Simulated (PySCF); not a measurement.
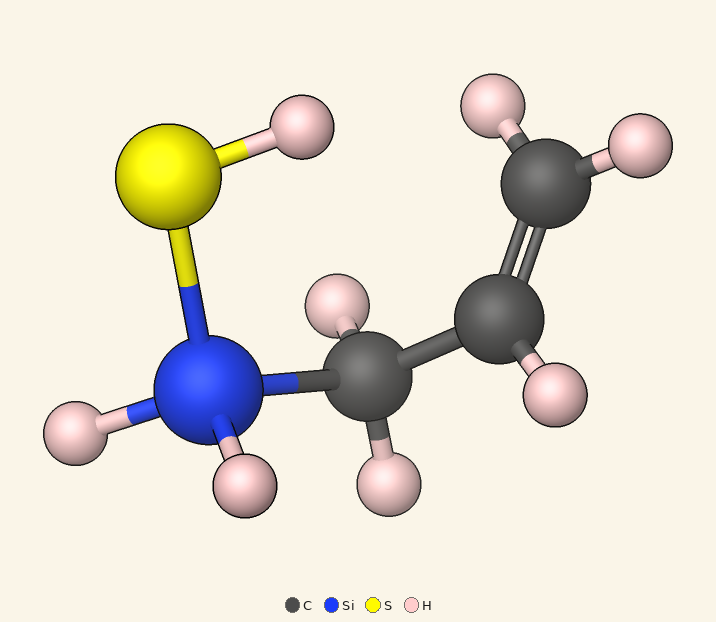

Computed geometry: GFN2-xTB optimisation. No frequency run is at hand to confirm it as a minimum. Level of theory: CAM-B3LYP/def2-SVPD, gas phase (PySCF 2.14.0). Excitations: vertical, linear response.

Estimate the HOMO–LUMO gap.

Answer. 9.24 eV.

What is the dipole moment?

Answer. 2.02 D.

What is the mean static polarisability?

Answer. 83.6 bohr³.

Estimate the HOMO energy (Kohn–Sham orbital).

Answer. −8.45 eV.

The geometry is semi-empirical. Around Si such bond lengths and angles can be off by a tenth of an ångström or more and by several degrees, and values that hang on the shape move with them.

Cost: the TDDFT CAM-B3LYP/def2-SVPD run behind this (13 atoms in its input) took 37 s (wall time) on one thread of Intel Xeon at 2.7 GHz, with a peak memory of 0.76 GiB. The host was shared with other jobs, which can slow a run.
